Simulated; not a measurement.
A series of calculations on SiH$_{6}$O$_{2}$

**1. Relaxation**

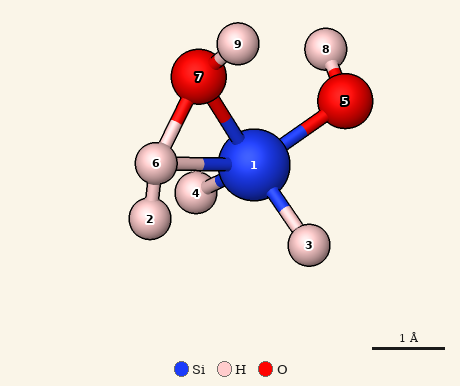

This is the input geometry for a relaxation of SiH₆O₂ (started from a transition state, displaced along its imaginary mode). Style: ball-and-stick. Shown from a free direction.

Computed with RKS PBE0-D4/def2-TZVP.

Input file:
```yaml
crystal:
  periodic: [false, false, false]
  atoms:
    - {symbol: Si, position_ang: [-0.417704, -0.198421, 0.141705]}
    - {symbol: H, position_ang: [0.837491, -1.620856, -0.046969]}
    - {symbol: H, position_ang: [-1.200915, -1.011747, -0.838109]}
    - {symbol: H, position_ang: [-0.512431, -0.656492, 1.567644]}
    - {symbol: O, position_ang: [-1.279843, 1.204296, 0.058807]}
    - {symbol: H, position_ang: [1.203047, -0.933624, -0.243173]}
    - {symbol: O, position_ang: [1.158786, 0.428087, -0.274835]}
    - {symbol: H, position_ang: [-1.020098, 1.846119, 0.720262]}
    - {symbol: H, position_ang: [1.231565, 0.942737, -1.085534]}
basis:
  gaussian: {orbitals: def2-TZVP}
hamiltonian: {xc: pbe0, dispersion: d4}
relax: {f_tol: 0.005, max_steps: 200}
```

Question: Where does the relaxation end?

Answer: The energy falls by 1.713 eV in 81 accepted moves (93 points after the start). Largest force component: 1.7 eV/Å at the start, 0.0021 eV/Å at the end. The line search rejected the trial steps at points 9, 13, 18, 23, 33, 43, 45, 55 and more of the run, counted from 0. The forces were under the threshold at step 58 (counted from 0), but the run went on from there. The largest move after the best rigid fit is that of H2, 2.55 Å. By element the largest moves are H 2.55 Å, O 1.50 Å, Si 0.78 Å. Some distances before and after: Si1–H2 1.906 → 3.809 Å, Si1–H6 1.821 → 3.307 Å, H6–O7 1.363 → 2.772 Å, Si1–O7 1.747 → 1.644 Å. Bond angles that change, for instance: O5–Si1–O7 98.9° → 113.3°, H4–Si1–O7 113.1° → 103.8°, H3–Si1–O7 120.8° → 111.4°.

The structure at the end:

```xyz
9

Si   -0.9652   -0.1325   -0.4145
H     2.2035   -0.3396    1.6891
H    -2.1027    0.2210   -1.2946
H    -1.1745   -1.4048    0.3136
O    -0.8459    1.1408    0.6138
H     2.0240   -0.4289    0.9687
O     0.4058   -0.3975   -1.2815
H    -0.2078    1.0730    1.3261
H     0.6629    0.2685   -1.9210
```

After the run, drawn alike:

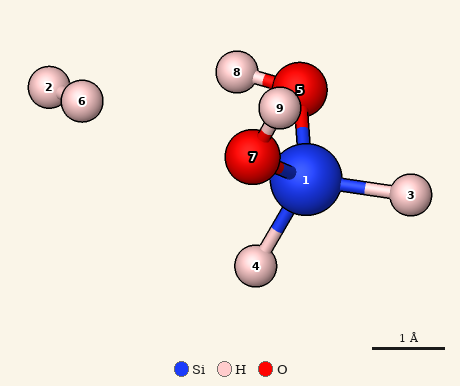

**2. Relaxation**

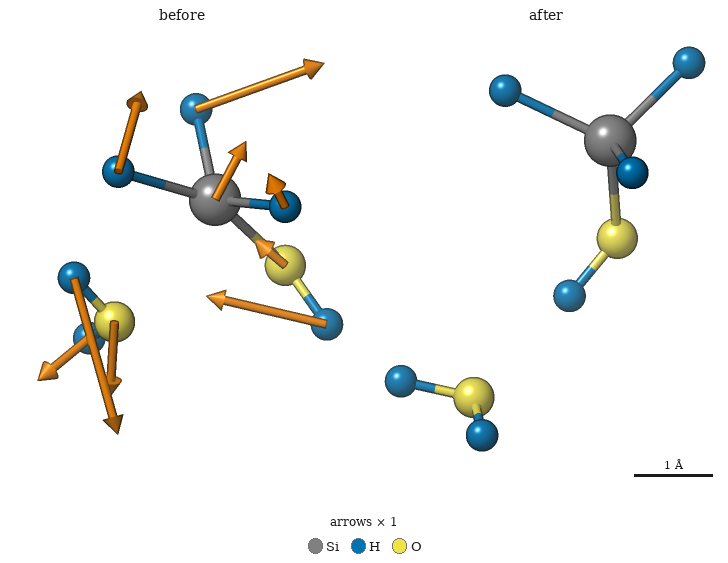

The structure of SiH₆O₂ (started from a transition state, displaced along its imaginary mode) before (left) and after (right) a relaxation, at one scale. The orange arrows give the displacements, at their true length.

Style: ball-and-stick. Shown at a tilt.

Computed with RKS PBE0-D4/def2-TZVP. Settings: force threshold 0.005 eV/Å; at most 200 steps.

> Summarise the run.

The largest move after the best rigid fit is that of an H atom, 2.10 Å. By element the largest moves are H 2.10 Å, O 1.06 Å, Si 0.86 Å. Among the contacts that change: H–Si 2.098 → 4.138 Å, O–Si 2.033 → 3.763 Å, H–O 0.857 → 0.960 Å, O–Si 1.715 → 1.635 Å. Bond angles that change, for instance: H–Si–O 157.1° → 112.3°, H–Si–H 128.3° → 109.0°, H–Si–H 91.3° → 109.0°. Among other motions, groups turn about O–Si by about 25°. After 55 accepted moves (63 points after the start) the energy has fallen by 1.865 eV. Largest force component: 8.2 eV/Å at the start, 0.0025 eV/Å at the end. The line search rejected the trial steps at points 11, 20, 39, 41, 46, 47, 50, 57 of the run, counted from 0. The run took of the order of 3 core-minutes on a shared host.

**3. Reaction**

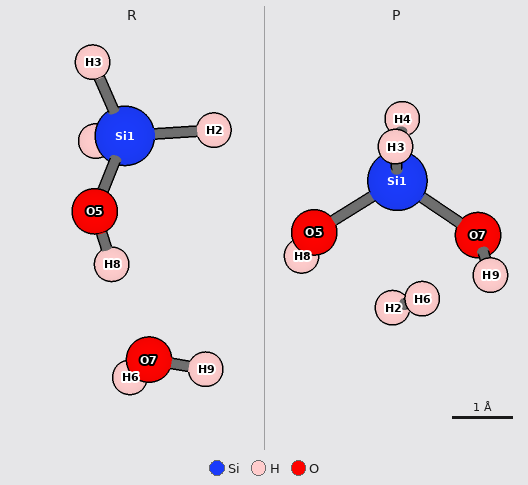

Reactant (R) and product (P) of one elementary step of SiH$_{6}$O$_{2}$. A ball-and-stick model, seen at a tilt.

Stationary points at PBE0-D4/def2-TZVP, single-point energies with CCSD(T)/CBS, wB97M-V, CCSD(T), RPA@PBE, BLYP-D4, PBE0-D4 (def2-TZVPP where no basis is named). The energies are electronic, without zero-point or thermal terms, and both ends are the minima reached downhill from the saddle, with any fragments still in contact. CCSD(T)/CBS stands for a frozen-core estimate: MP2 correlation extrapolated from def2-TZVPP and def2-QZVPP, CCSD(T) minus MP2 from the smaller set.

**What is the transition state like, and how high is the barrier?**

Counted by bonded pieces, R holds H₂O + SiH₄O and P holds H₂ + SiH₄O₂. From R over the saddle to P, bonds form: Si1–O7 (3.76 → 1.89 → 1.64 Å), H2–H6 (4.45 → 1.18 → 0.75 Å). Bonds break: Si1–H2 (1.49 → 1.73 → 3.81 Å), H6–O7 (0.96 → 1.10 → 2.77 Å). The saddle has one imaginary mode, 1071i cm⁻¹. With CCSD(T)/CBS the barrier is 40.7 kcal/mol from R and 57.7 kcal/mol from P, and P lies 17.0 kcal/mol below R.

```
      level  barrier from R (kcal/mol)  barrier from P (kcal/mol)  P less R (kcal/mol)
CCSD(T)/CBS                       40.7                       57.7                −17.0
    wB97M-V                       38.3                       55.0                −16.8
    CCSD(T)                       41.3                       57.7                −16.4
    RPA@PBE                       41.6                       57.5                −16.0
    BLYP-D4                       38.0                       54.5                −16.5
    PBE0-D4                       36.9                       51.7                −14.8
```

Against CCSD(T)/CBS, CCSD(T) comes closest on the barrier from R (+0.6 kcal/mol) and PBE0-D4 misses most (−3.8 kcal/mol).

The saddle point in the same view, with dashed sticks for the bonds that form or break:

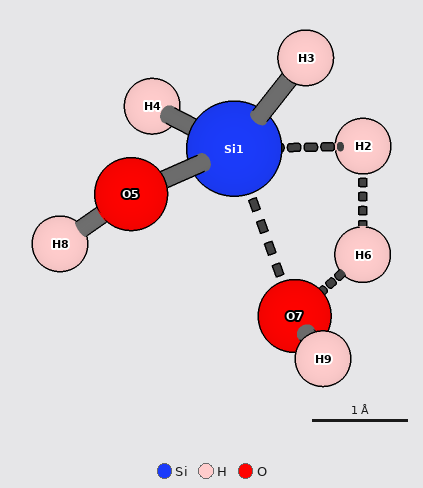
